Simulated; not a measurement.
# Bands of 2H-WTe₂ 3 layers, 2H (AA') along high-symmetry lines

2H-WTe₂ 3 layers, 2H (AA'), a = 3.503 Å in the plane. The bands below were calculated with the PBE functional (a plane-wave cutoff of 420 eV and 18 × 18 × 1 k-points). Zero is the top of the valence band.

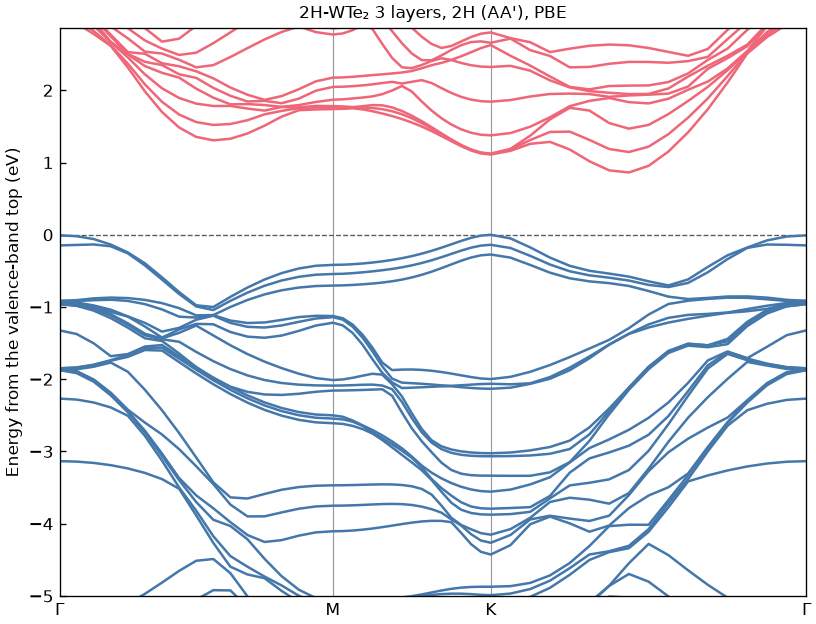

**Where on the path is the highest filled state?** At K.

**Where is the bottom of the conduction band?** Between K and Γ (about 44 % of the way from K).

**Is the gap on this path direct, and how large is it?** Indirect, 0.86 eV; the smallest vertical gap is 1.11 eV.

Spin–orbit coupling is left out.

Cost of the run (SCF, bands and DOS, PBE-D3(BJ), Te2W, 9 atoms, k-mesh 18×18×1, cutoff 420 eV): 48 s of wall time on 4 threads of Intel Xeon Platinum 8375C at 2.90GHz (Ice Lake), shared host.
